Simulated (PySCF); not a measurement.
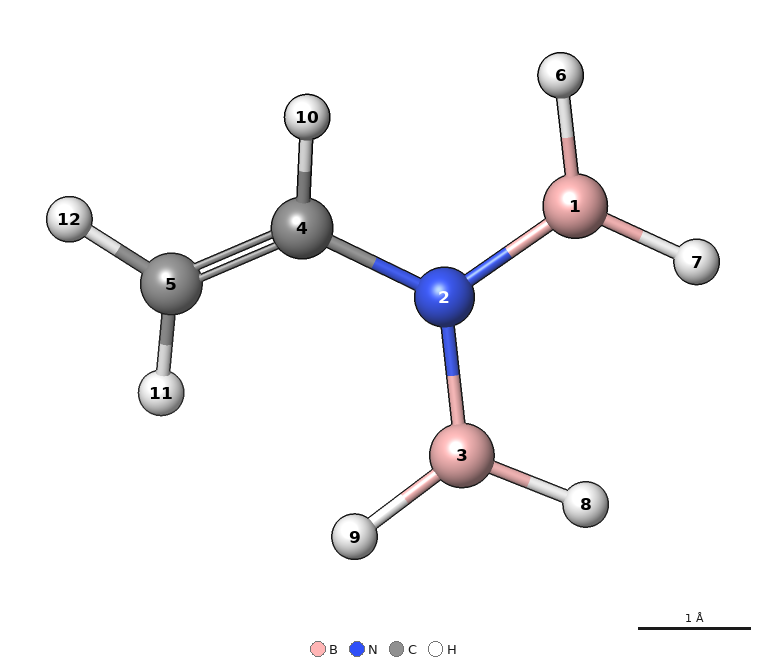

The view is orthographic, and the bar gives the scale. Computed geometry: PBE0-D3(BJ)/def2-SVP optimisation. No frequency run is at hand to confirm it as a minimum.

Reconstruct the coordinates (Å) as seen: x to the right, y up, z towards the viewer, origin at the mean of the atomic positions.

```xyz
12
C2H7B2N
B    1.65   0.82   0.18
N    0.48   0.01   0.04
B    0.64  -1.41  -0.12
C   -0.79   0.63   0.17
C   -1.96   0.13  -0.23
H    1.52   1.99   0.45
H    2.73   0.32   0.02
H    1.74  -1.84  -0.30
H   -0.32  -2.13  -0.05
H   -0.75   1.62   0.63
H   -2.05  -0.85  -0.72
H   -2.87   0.71  -0.07
```

The PBE0-D3(BJ)/def2-SVP geometry optimisation behind this (12 atoms in its input) took 19 s on one thread (processor not recorded).
